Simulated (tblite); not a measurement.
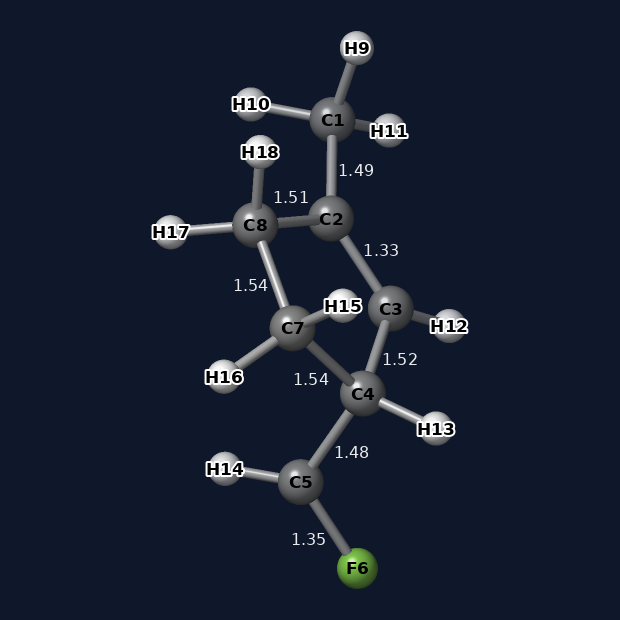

The numbers beside the sticks are distances in Å. Sticks don't show bond order. State: neutral, doublet. The geometry was computed by an optimisation with GFN2-xTB. A GFN2-xTB frequency run at this geometry shows a minimum.

**Which of the marked bonds are single, double, triple or aromatic?**

C1–C2 single; C2–C3 double; C2–C8 single; C3–C4 single; C4–C5 single; C4–C7 single; C5–F6 single; C7–C8 single. This is one Lewis structure.

**Give the structure as SMILES.**

CC1=C[C@H]([CH]F)CC1

Run time: the GFN2-xTB harmonic vibrations run behind this (18 atoms in its input) took 0.57 s of wall time on one thread of Arm Neoverse V1, with a peak memory of 0.18 GiB. The host was shared with other jobs.
